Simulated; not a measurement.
## La on Pt(111): change of the work function

Wanted: Δφ(θ) for La/Pt(111), starting from the fcc site.

Main program and level: unnamed code; plane-wave DFT, PBE, built-in PAW.

### 1. The structure

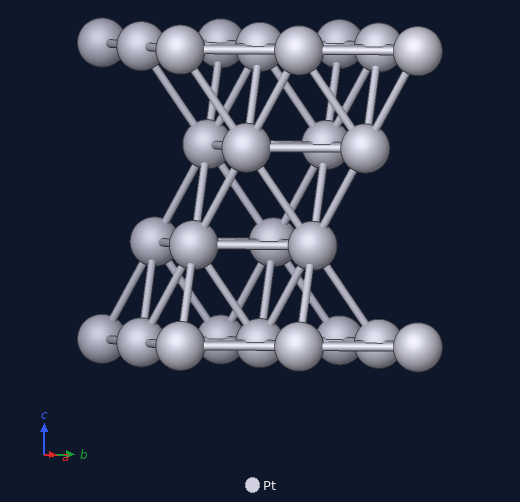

The starting structure, seen from the side, with the c axis up (platinum light grey). 2×2×1 cells are drawn. Some periodic images of atoms are drawn too.

The cell holds 4 atoms: 4 Pt. Cell: a = 2.772 Å, b = 2.772 Å, c = 24.790 Å, α = 90.0°, β = 90.0°, γ = 60.0°. Vacuum lies along c.

### 2. The clean slab

The bare slab comes first, as the zero from which every change is counted. The two lowest layers are held at bulk places and the upper ones relax. The dipole correction removes the false field that a one-sided slab makes across the periodic vacuum, so each face gets a flat vacuum level of its own.

Input file input.yaml:

```yaml
crystal:
  lattice:
    - [2.7718585823, 0.0, 0.0]
    - [1.3859292911, 2.4004999479, 0.0]
    - [0.0, 0.0, 24.7896391657]
  atoms:
    - { symbol: Pt, position: [0.0, 0.0, 0.3630549013] }
    - { symbol: Pt, position: [0.3333333333, 0.3333333333, 0.4543516338] }
    - { symbol: Pt, position: [0.6666666667, 0.6666666667, 0.5456483662] }
    - { symbol: Pt, position: [0.0, 0.0, 0.6369450987] }
kpoints:
  mp_grid: { grid: [12, 12, 1] }
hamiltonian:
  xc: pbe
scf:
  occupations: { method: fermi_dirac, width: 0.1 }
  convergence: { dr2_threshold: 1.0e-08 }
efield:
  axis: 3
  dipole_correction: true
  ramp_position: 0.97
  ramp_width: 0.06
relax:
  f_tol: 0.02
  max_steps: 60
  constraints: [{ sites: [0, 1] }]
output:
  write_potential: true
  write_density: true
  volumetric_format: npy
```

Launch:

```bash
> dft run input.yaml --threads 4 --pin off --max-ram 16384MiB --backend cpu --events-out ev --progress --plain --runs-dir out
```

Numbers of over 12 decimals in the logs are rounded to 6 here.

The log of the run:

```text
Engine: dft, aarch64-unknown-linux-gnu
Pseudopotentials: kind: paw
Pseudopotential: Pt, paw, valence charge 18, recommended cutoff 420 eV (normal), Pt.paw
Functional definition: PBE
  parameter kappa = 0.804
  parameter beta = 0.066725
  exchange = pbe_x(kappa = kappa, mu = beta*pi^2/3)
  correlation = pbe_c(beta = beta)
Crystal: 4 atoms, lattice volume = 164.946 Å³
Basis set: ecut = 420 eV, 3263 PW (Γ), exchange–correlation on 40×40×360 points (8 copies of the dense FFT grid, shifted against one another)
Bands: 44, of which v1, the nominal top of the filled ones, is band 36 counted from 1 (35 counted from 0)
Symmetry: 6 space group operations
k-points: 19 of 144 (time reversal used)
Non-local potential: Pt, projectors of the file, l = 0: 3, l = 1: 2, l = 2: 2, l = 3: 1
PAW form: soft (Blöchl's): semilocal exchange-correlation on the pseudo side does not see the compensation charge
PAW one-centre angular grid: Pt, 590 points (default); XC on 64 Gauss nodes
Initial density: superposition of atomic densities (neutral atoms: chi_scale 0, normalization atom), corrected by the library's trained network
Initial wavefunctions: pseudopotential atomic-orbital guess
Functional: x = pbe(κ = 0.804, μ = 0.219515), c = pbe(β = 0.066725)
SCF iter   1: F=—  HF=-50090.991717 eV  |F-HF|=—  |Δ(HF+E_count)|=         —  Δρ=5.75e-3  dr2=3.09e-1  ethr=1.77e-3  p=-0.000 e·Å  D=-7.16e-15 V/Å  ΔV_dip=0.00 eV  dr2_dipole=3.81e-7  V_vac-E_F(+/−)=5.23/5.23 eV  ⟨swp⟩=8.8  Hψ=3876  notcnv=0  defer=3
efield: sawtooth ramp at fractional position 0.9700 (set: `efield.ramp_position`, or a place that a band, a saddle search or an elastic batch's reference lends), width 0.0600; the density the first Hamiltonian is built on has a dipole p = -0.000 e·Å; the dipole correction subtracts the counter field D = -7.16e-15 V/Å, which shifts the + side's vacuum level by +0.00 eV against the − side's; the planar-averaged density in the ramp window peaks in size at 7.4e-6 e/Å³
preconditioner: auto → LDOS  [metal: Δε(μ)=0.021 eV  Ē_g=7.789 eV  σ=0.100 eV  W_gap=0.05  n_scr=18 (ndim 8)  ℏωp=18.3 eV  f_vac=0.582  D(μ)=6.47/eV (n_scr^D=38)  β→1.0]
SCF iter   2: F=—  HF=-50090.990102 eV  |F-HF|=—  |Δ(HF+E_count)|=   1.61e-3  Δρ=3.29e-3  dr2=3.42e-2  ethr=4.29e-4  p=-0.000 e·Å  D=-9.35e-6 V/Å  ΔV_dip=0.00 eV  dr2_dipole=9.91e-8  V_vac-E_F(+/−)=5.71/5.71 eV  ⟨swp⟩=2.5  Hψ=1067  notcnv=0  defer=17
SCF iter   3: F=—  HF=-50090.987444 eV  |F-HF|=—  |Δ(HF+E_count)|=   2.66e-3  Δρ=1.41e-3  dr2=2.98e-2  ethr=4.75e-5  p=0.000 e·Å  D=7.75e-6 V/Å  ΔV_dip=-0.00 eV  dr2_dipole=2.74e-8  V_vac-E_F(+/−)=5.60/5.60 eV  ⟨swp⟩=2.6  Hψ=1528  notcnv=0  defer=17
SCF iter   4: F=—  HF=-50090.985222 eV  |F-HF|=—  |Δ(HF+E_count)|=   2.22e-3  Δρ=6.04e-4  dr2=1.66e-3  ethr=4.14e-5  p=-0.000 e·Å  D=-5.42e-7 V/Å  ΔV_dip=0.00 eV  dr2_dipole=9.16e-11  V_vac-E_F(+/−)=5.69/5.69 eV  ⟨swp⟩=2.1  Hψ=1183  notcnv=0  defer=17
SCF iter   5: F=—  HF=-50090.985125 eV  |F-HF|=—  |Δ(HF+E_count)|=   9.70e-5  Δρ=2.71e-4  dr2=8.45e-5  ethr=2.30e-6  p=-0.000 e·Å  D=-3.90e-7 V/Å  ΔV_dip=0.00 eV  dr2_dipole=9.10e-10  V_vac-E_F(+/−)=5.68/5.68 eV  ⟨swp⟩=2.7  Hψ=1289  notcnv=0  defer=17
SCF iter   6: F=—  HF=-50090.985171 eV  |F-HF|=—  |Δ(HF+E_count)|=   4.56e-5  Δρ=4.16e-5  dr2=6.87e-6  ethr=1.17e-7  p=-0.000 e·Å  D=-3.58e-7 V/Å  ΔV_dip=0.00 eV  dr2_dipole=4.46e-10  V_vac-E_F(+/−)=5.66/5.66 eV  ⟨swp⟩=2.3  Hψ=1289  notcnv=0  defer=17
SCF iter   7: F=—  HF=-50090.985173 eV  |F-HF|=—  |Δ(HF+E_count)|=   1.85e-6  Δρ=1.19e-5  dr2=1.38e-7  ethr=9.54e-9  p=-0.000 e·Å  D=-5.42e-8 V/Å  ΔV_dip=0.00 eV  dr2_dipole=9.52e-11  V_vac-E_F(+/−)=5.66/5.66 eV  ⟨swp⟩=2.1  Hψ=1237  notcnv=0  defer=15
SCF iter   8: F=-50090.985173 eV  HF=-50090.985173 eV  |F-HF|=5.49e-8  |Δ(HF+E_count)|=   2.85e-7  Δρ=3.95e-6  dr2=8.81e-9  ethr=1.39e-11  p=-0.000 e·Å  D=-3.69e-9 V/Å  ΔV_dip=0.00 eV  dr2_dipole=1.60e-11  V_vac-E_F(+/−)=5.66/5.66 eV  ⟨swp⟩=8.6  Hψ=6861  notcnv=0
SCF 1 converged in 8 iterations: F = -50090.985173 eV  dr2 = 8.81e-9
  greatest PAW one-centre occupation: 1.000 electrons in one spin orbital (limit 2), on the Pt atom at site 2 (counted from 0), in its partial waves of l = 0
relax step   1: F+E_penalty+E_count = -50090.98517332 eV  Δ(F+E_penalty+E_count) = +0.000e0 eV  max|allowed force component| = 4.882e-1 eV/Å  Δτ_max = 0.0000 Å  (8 SCF iters, accepted)
Initial density: handed on by an earlier stage of this run
Initial wavefunctions: those handed on with the density
iter 1 solved again at ethr=6.41e-4 eV; its pass at ethr=3.10e-3 eV (dr2=4.62e-1 eV) is discarded
SCF iter   1: F=—  HF=-50091.029097 eV  |F-HF|=—  |Δ(HF+E_count)|=         —  Δρ=1.16e-2  dr2=4.80e-1  ethr=6.41e-4  p=0.000 e·Å  D=2.66e-7 V/Å  ΔV_dip=-0.00 eV  dr2_dipole=1.45e-1  V_vac-E_F(+/−)=5.71/5.71 eV  ⟨swp⟩=1.3  Hψ=3370  notcnv=0  defer=8
efield: sawtooth ramp at fractional position 0.9700 (set: `efield.ramp_position`, or a place that a band, a saddle search or an elastic batch's reference lends), width 0.0600; the density the first Hamiltonian is built on has a dipole p = 0.000 e·Å; the dipole correction subtracts the counter field D = 2.66e-7 V/Å, which shifts the + side's vacuum level by -0.00 eV against the − side's; the planar-averaged density in the ramp window peaks in size at 3.0e-6 e/Å³
preconditioner: auto → LDOS  [metal: Δε(μ)=0.019 eV  Ē_g=7.721 eV  σ=0.100 eV  W_gap=0.05  n_scr=18 (ndim 8)  ℏωp=18.3 eV  f_vac=0.575  D(μ)=6.64/eV (n_scr^D=50)  β→1.0]
SCF iter   2: F=—  HF=-50091.023852 eV  |F-HF|=—  |Δ(HF+E_count)|=   5.24e-3  Δρ=5.67e-3  dr2=1.45e-1  ethr=6.41e-4  p=0.004 e·Å  D=4.87e-3 V/Å  ΔV_dip=-0.12 eV  dr2_dipole=2.41e-2  V_vac-E_F(+/−)=5.55/5.67 eV  ⟨swp⟩=2.2  Hψ=1413  notcnv=0  defer=8
SCF iter   3: F=—  HF=-50091.004026 eV  |F-HF|=—  |Δ(HF+E_count)|=   1.98e-2  Δρ=2.86e-3  dr2=4.20e-2  ethr=2.02e-4  p=-0.007 e·Å  D=-7.20e-3 V/Å  ΔV_dip=0.18 eV  dr2_dipole=8.42e-5  V_vac-E_F(+/−)=5.86/5.68 eV  ⟨swp⟩=2.5  Hψ=1442  notcnv=0  defer=8
SCF iter   4: F=—  HF=-50090.997103 eV  |F-HF|=—  |Δ(HF+E_count)|=   6.92e-3  Δρ=9.64e-4  dr2=2.01e-3  ethr=5.84e-5  p=-0.003 e·Å  D=-3.38e-3 V/Å  ΔV_dip=0.08 eV  dr2_dipole=4.64e-5  V_vac-E_F(+/−)=5.76/5.68 eV  ⟨swp⟩=2.2  Hψ=1278  notcnv=0  defer=9
SCF iter   5: F=—  HF=-50090.996566 eV  |F-HF|=—  |Δ(HF+E_count)|=   5.37e-4  Δρ=2.91e-4  dr2=3.62e-4  ethr=2.79e-6  p=-0.003 e·Å  D=-2.80e-3 V/Å  ΔV_dip=0.07 eV  dr2_dipole=2.93e-5  V_vac-E_F(+/−)=5.74/5.68 eV  ⟨swp⟩=2.4  Hψ=1502  notcnv=0  defer=14
[...]
SCF iter   5: F=—  HF=-50091.007567 eV  |F-HF|=—  |Δ(HF+E_count)|=   1.08e-4  Δρ=1.80e-4  dr2=2.14e-4  ethr=1.16e-6  p=-0.001 e·Å  D=-7.97e-4 V/Å  ΔV_dip=0.02 eV  dr2_dipole=3.83e-6  V_vac-E_F(+/−)=5.69/5.67 eV  ⟨swp⟩=3.1  Hψ=1402  notcnv=0  defer=18
SCF iter   6: F=—  HF=-50091.007565 eV  |F-HF|=—  |Δ(HF+E_count)|=   1.81e-6  Δρ=9.20e-5  dr2=5.87e-5  ethr=2.97e-7  p=-0.001 e·Å  D=-1.00e-3 V/Å  ΔV_dip=0.02 eV  dr2_dipole=6.27e-8  V_vac-E_F(+/−)=5.70/5.67 eV  ⟨swp⟩=1.1  Hψ=836  notcnv=0  defer=18
SCF iter   7: F=—  HF=-50091.007553 eV  |F-HF|=—  |Δ(HF+E_count)|=   1.18e-5  Δρ=3.49e-5  dr2=1.06e-5  ethr=8.15e-8  p=-0.001 e·Å  D=-1.10e-3 V/Å  ΔV_dip=0.03 eV  dr2_dipole=8.90e-8  V_vac-E_F(+/−)=5.70/5.67 eV  ⟨swp⟩=1.2  Hψ=849  notcnv=0  defer=18
SCF iter   8: F=—  HF=-50091.007547 eV  |F-HF|=—  |Δ(HF+E_count)|=   6.41e-6  Δρ=1.21e-5  dr2=9.31e-7  ethr=1.47e-8  p=-0.001 e·Å  D=-1.07e-3 V/Å  ΔV_dip=0.03 eV  dr2_dipole=4.31e-9  V_vac-E_F(+/−)=5.70/5.67 eV  ⟨swp⟩=1.3  Hψ=862  notcnv=0  defer=18
SCF iter   9: F=—  HF=-50091.007565 eV  |F-HF|=—  |Δ(HF+E_count)|=   1.86e-5  Δρ=4.45e-6  dr2=4.79e-8  ethr=1.29e-9  p=-0.001 e·Å  D=-1.05e-3 V/Å  ΔV_dip=0.03 eV  dr2_dipole=1.77e-11  V_vac-E_F(+/−)=5.70/5.67 eV  ⟨swp⟩=2.0  Hψ=1206  notcnv=0  defer=17
SCF iter  10: F=-50091.007565 eV  HF=-50091.007565 eV  |F-HF|=8.49e-9  |Δ(HF+E_count)|=   3.09e-8  Δρ=1.25e-6  dr2=6.34e-9  ethr=1.39e-11  p=-0.001 e·Å  D=-1.05e-3 V/Å  ΔV_dip=0.03 eV  dr2_dipole=6.37e-10  V_vac-E_F(+/−)=5.70/5.67 eV  ⟨swp⟩=10.8  Hψ=6133  notcnv=0
SCF 3 converged in 10 iterations: F = -50091.007565 eV  dr2 = 6.34e-9
relax step   3: F+E_penalty+E_count = -50091.00756550 eV  Δ(F+E_penalty+E_count) = -1.103e-2 eV  max|allowed force component| = 7.115e-2 eV/Å  Δτ_max = 0.0918 Å  (10 SCF iters, accepted)
SCF iter   1: F=—  HF=-50091.008192 eV  |F-HF|=—  |Δ(HF+E_count)|=         —  Δρ=8.74e-4  dr2=5.06e-3  ethr=8.17e-5  p=-0.001 e·Å  D=-1.05e-3 V/Å  ΔV_dip=0.03 eV  dr2_dipole=1.69e-3  V_vac-E_F(+/−)=5.70/5.68 eV  ⟨swp⟩=2.1  Hψ=1462  notcnv=0  defer=18
efield: sawtooth ramp at fractional position 0.9700 (set: `efield.ramp_position`, or a place that a band, a saddle search or an elastic batch's reference lends), width 0.0600; the density the first Hamiltonian is built on has a dipole p = -0.001 e·Å; the dipole correction subtracts the counter field D = -1.05e-3 V/Å, which shifts the + side's vacuum level by +0.03 eV against the − side's; the planar-averaged density in the ramp window peaks in size at 2.0e-6 e/Å³
preconditioner: auto → LDOS  [metal: Δε(μ)=0.023 eV  Ē_g=7.759 eV  σ=0.100 eV  W_gap=0.06  n_scr=18 (ndim 8)  ℏωp=18.3 eV  f_vac=0.578  D(μ)=6.69/eV (n_scr^D=50)  β→1.0]
SCF iter   2: F=—  HF=-50091.008116 eV  |F-HF|=—  |Δ(HF+E_count)|=   7.63e-5  Δρ=3.88e-4  dr2=1.13e-3  ethr=7.03e-6  p=-0.001 e·Å  D=-6.34e-4 V/Å  ΔV_dip=0.02 eV  dr2_dipole=3.13e-4  V_vac-E_F(+/−)=5.69/5.67 eV  ⟨swp⟩=2.1  Hψ=1263  notcnv=0  defer=18
SCF iter   3: F=—  HF=-50091.008027 eV  |F-HF|=—  |Δ(HF+E_count)|=   8.81e-5  Δρ=2.54e-4  dr2=3.19e-4  ethr=1.57e-6  p=-0.002 e·Å  D=-1.78e-3 V/Å  ΔV_dip=0.04 eV  dr2_dipole=1.14e-6  V_vac-E_F(+/−)=5.72/5.67 eV  ⟨swp⟩=2.1  Hψ=1334  notcnv=0  defer=18
SCF iter   4: F=—  HF=-50091.007979 eV  |F-HF|=—  |Δ(HF+E_count)|=   4.87e-5  Δρ=5.52e-5  dr2=1.73e-5  ethr=4.43e-7  p=-0.001 e·Å  D=-1.25e-3 V/Å  ΔV_dip=0.03 eV  dr2_dipole=8.32e-7  V_vac-E_F(+/−)=5.70/5.67 eV  ⟨swp⟩=2.6  Hψ=1384  notcnv=0  defer=18
SCF iter   5: F=—  HF=-50091.007980 eV  |F-HF|=—  |Δ(HF+E_count)|=   1.25e-6  Δρ=2.60e-5  dr2=4.55e-6  ethr=2.40e-8  p=-0.001 e·Å  D=-1.28e-3 V/Å  ΔV_dip=0.03 eV  dr2_dipole=1.21e-7  V_vac-E_F(+/−)=5.70/5.67 eV  ⟨swp⟩=2.7  Hψ=1356  notcnv=0  defer=18
SCF iter   6: F=—  HF=-50091.007983 eV  |F-HF|=—  |Δ(HF+E_count)|=   2.75e-6  Δρ=1.36e-5  dr2=1.32e-6  ethr=6.32e-9  p=-0.001 e·Å  D=-1.27e-3 V/Å  ΔV_dip=0.03 eV  dr2_dipole=2.79e-9  V_vac-E_F(+/−)=5.70/5.67 eV  ⟨swp⟩=1.2  Hψ=826  notcnv=0  defer=18
SCF iter   7: F=—  HF=-50091.007983 eV  |F-HF|=—  |Δ(HF+E_count)|=   1.03e-7  Δρ=5.23e-6  dr2=2.30e-7  ethr=1.84e-9  p=-0.001 e·Å  D=-1.26e-3 V/Å  ΔV_dip=0.03 eV  dr2_dipole=3.75e-9  V_vac-E_F(+/−)=5.70/5.67 eV  ⟨swp⟩=1.2  Hψ=830  notcnv=0  defer=18
SCF iter   8: F=—  HF=-50091.007983 eV  |F-HF|=—  |Δ(HF+E_count)|=   2.13e-8  Δρ=1.98e-6  dr2=1.77e-8  ethr=3.19e-10  p=-0.001 e·Å  D=-1.27e-3 V/Å  ΔV_dip=0.03 eV  dr2_dipole=2.49e-10  V_vac-E_F(+/−)=5.70/5.67 eV  ⟨swp⟩=1.3  Hψ=909  notcnv=0  defer=18
SCF iter   9: F=-50091.007983 eV  HF=-50091.007983 eV  |F-HF|=3.28e-9  |Δ(HF+E_count)|=   1.65e-8  Δρ=5.76e-7  dr2=7.83e-10  ethr=1.39e-11  p=-0.001 e·Å  D=-1.27e-3 V/Å  ΔV_dip=0.03 eV  dr2_dipole=4.15e-12  V_vac-E_F(+/−)=5.70/5.67 eV  ⟨swp⟩=9.9  Hψ=5738  notcnv=0
SCF 4 converged in 9 iterations: F = -50091.007983 eV  dr2 = 7.83e-10
relax step   4: F+E_penalty+E_count = -50091.00798290 eV  Δ(F+E_penalty+E_count) = -4.174e-4 eV  max|allowed force component| = 3.487e-4 eV/Å  Δτ_max = 0.0131 Å  (9 SCF iters, accepted)
NSCF: frozen V_eff on 19 k-points
the band table was solved once a step of the walk had ended and its energy, with any forces and stress, was formed, with the checks that follow a solve (4584 applications of the Hamiltonian). They found nothing against the state; the energy, forces and stress were not computed again (output.eigenvalues in the input reference)
SCF converged after 9 iterations
Free energy (F): -50091.007983 eV
Harris-Foulkes:  -50091.007983 eV  (|F-HF|=3.28e-9)
Internal energy: -50090.790083 eV  (E = F + TS)
E sigma→0 (E₀):  -50090.899033 eV
Entropy (-TS):   -0.217900 eV (-54.475 meV/atom)
Fermi energy:    4.900471 eV
Dipole field:    D = -0.001269 V/Å  (p = -0.001156 e·Å, saw-weighted, corrected)
Work function:   Φ+ = 5.7030 eV   Φ− = 5.6716 eV
Levels:          The Fermi level and band energies are counted from a zero that moves with the ramp; work functions are not
--- Per-component energies (eV) ---
  E_band       = -1818.910560
  E_kinetic    = 2546.761399
  E_local      = -123966.042925  (includes V_loc(G=0)·N_el)
  E_nonlocal   = 800.189997
  E_hartree    = 60581.101335
  E_xc         = -1044.614578
  E_vxc        = -1207.827318  (∫ρ·V_xc dr)
  E_paw        = -37816.082999  (= ΣΔE_a)
  E_vpaw       = -1154.195293  (= ΣTr[D̂ρ^β])
  E_aug_tail   = 0.000812  (compensation charges beyond the density's cutoff)
  E_efield     = 0.000001  (sawtooth field / dipole correction)
  E_vefield    = 0.003642  (∫n·V_field dr)
  E_ewald      = 48807.896875
  E_smearing   = -0.217900  (= −TS)
  E_closure    = -0.000000  (closes the sum)
  Σ components = -50091.007983   (vs F -50091.007983, Δ=0.00e0)
--- Forces (eV/Å), atoms counted from 1 ---
  atom   1  Pt    -0.00000000    -0.00000000    -0.48014120
  atom   2  Pt     0.00000000    -0.00000000     0.47992532
  atom   3  Pt    -0.00000000    -0.00000000     0.00034872
  atom   4  Pt     0.00000000     0.00000000    -0.00014185
  max |Σ_I F_I| component: 9.01e-6 eV/Å
--- Band table (eV; the first three rows and the last of 19) ---
  k-point 0: bands = [... 32 lower, 3.3721, 3.7295, 3.7295, 4.4538, 4.4538, 4.4677, 4.8736, 4.8736, ... 4 higher]
  k-point 1: bands = [... 32 lower, 3.2564, 3.5694, 3.7370, 3.8498, 4.2372, 4.4477, 4.8839, 5.4119, ... 4 higher]
  k-point 2: bands = [... 32 lower, 3.0456, 3.1540, 3.4980, 3.7132, 4.4250, 4.6025, 4.9064, 6.3631, ... 4 higher]
  k-point 18: bands = [... 32 lower, 4.2535, 4.5924, 4.6084, 4.6216, 9.8513, 9.8824, 9.8903, 10.6257, ... 4 higher]
--- Relaxed structure (4 steps of the walk, 4 accepted, 0 SCFs on fresh bases) ---
  F+E_penalty+E_count = -50091.00798290 eV   max|allowed force component| = 3.487e-4 eV/Å
  atoms:
    - { symbol: Pt, position: [0.0, 0.0, 0.363055] }
    - { symbol: Pt, position: [0.333333, 0.333333, 0.454352] }
    - { symbol: Pt, position: [0.666667, 0.666667, 0.547405] }
    - { symbol: Pt, position: [1.786073762132227e-18, -8.930368810661091e-19, 0.641619] }
```

Run time: 18 s. Hardware: 4 threads of Arm Neoverse V1, shared host; peak memory 0.46 GiB.

The steps of the relaxation:

```csv
step,energy less that of the first step (eV),largest force component (eV/Å)
1,0.0000,0.4882
2,-0.0114,0.3306
3,-0.0224,0.0711
4,-0.0228,0.0003
```

Forces are held to the 6 operations that the run works with; a distortion that breaks them can't arise in this run.

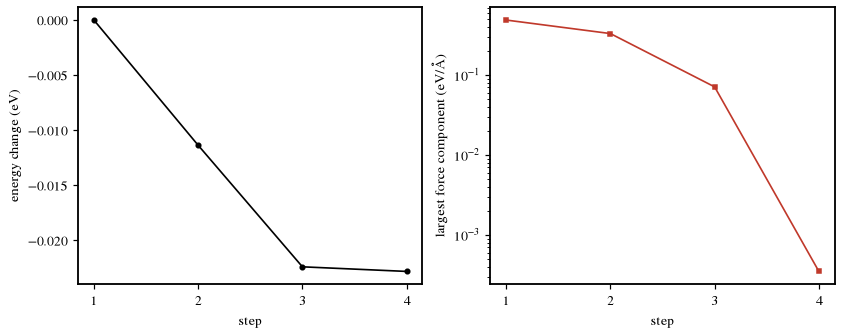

Energy and largest force along the relaxation.

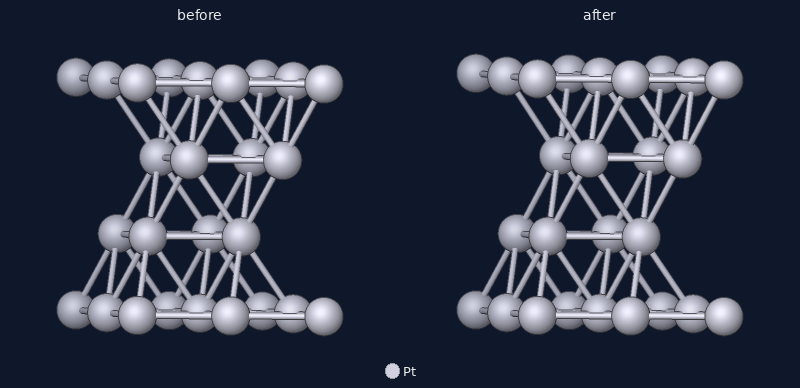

The structure before and after the relaxation, drawn at the same scale.

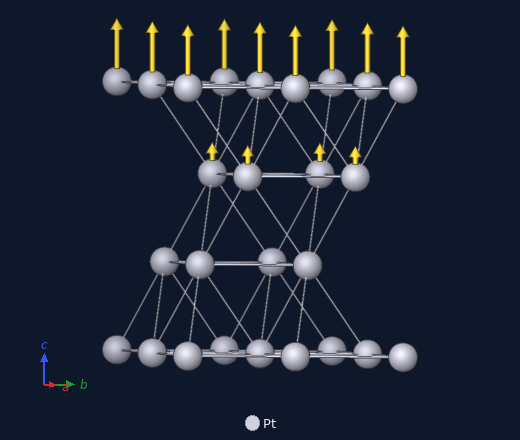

Displacements in the relaxation, exaggerated; the longest in the cell stands for 0.12 Å. 2×2×1 cells are drawn. Some periodic images of atoms are drawn too.

The atoms that moved most (Å):

```csv
atom,dx,dy,dz,length
Pt4,0.000,0.000,0.116,0.116
Pt3,0.000,0.000,0.044,0.044
```

Final coordinates:

```cif
data_structure
_symmetry_space_group_name_H-M 'P 1'
_symmetry_Int_Tables_number 1
_cell_length_a 2.7719
_cell_length_b 2.7719
_cell_length_c 24.7896
_cell_angle_alpha 90.000
_cell_angle_beta 90.000
_cell_angle_gamma 60.000
_cell_volume 164.95
loop_
_atom_site_label
_atom_site_type_symbol
_atom_site_fract_x
_atom_site_fract_y
_atom_site_fract_z
_atom_site_occupancy
Pt1 Pt 0.00000 0.00000 0.36305 1
Pt2 Pt 0.33333 0.33333 0.45435 1
Pt3 Pt 0.66667 0.66667 0.54741 1
Pt4 Pt 0.00000 0.00000 0.64162 1
```

Numbers from this step:

```
energy at zero smearing        : -50090.8990 eV
work function, upper face      : 5.703 eV
work function, lower face      : 5.672 eV
dipole along the normal        : -0.001156 e·Å
step between the vacuum levels : 0.03145 eV
```

Running mean over 2.263 Å of the planar mean; the ramp of the sawtooth is left out. Electron's electrostatic potential energy less the Fermi level against z:

```csv
z (Å),electron's electrostatic potential energy less the Fermi level (eV)
4,5.67
5,5.67
6,5.61
7,4.60
8,-4.97
9,-11.6
10,-12.1
11,-12.2
12,-11.8
13,-11.9
14,-11.8
15,-11.2
16,-11.3
17,-3.69
18,4.90
19,5.66
20,5.70
21,5.70
```

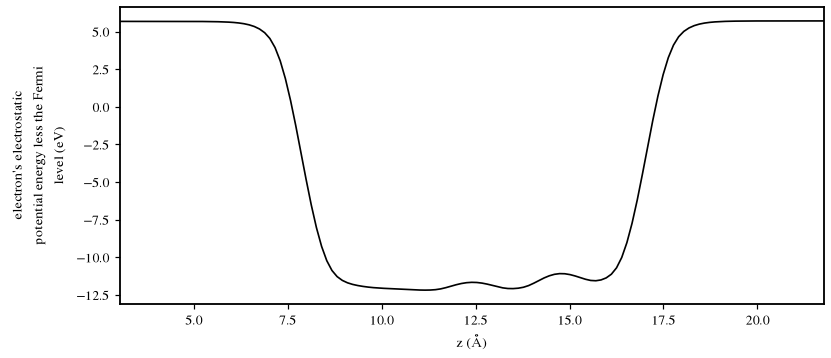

Electron's electrostatic potential energy less the Fermi level against z.

The relaxation took 4 steps and lowered the energy by 0.023 eV; the largest force on the free atoms ends at 3.5e-4 eV/Å.

The work function of the upper face is 5.70 eV.

[end of part 1 of 4]

[Logs are printed without paths, hosts, clocks, repeated set-up lines and the standing remarks that a program may print on its own settings, such as how far it seeks lower states.]

[Hosts, paths, dates, database ids (printed as entryN), source tags and the programs' standing remarks are cut or masked in the printed files.]

[Maps of the electrostatic potential energy from the program leave out the sawtooth potential of an applied field or a dipole correction, so their vacuum need not be flat; planar profiles and work functions include it.]
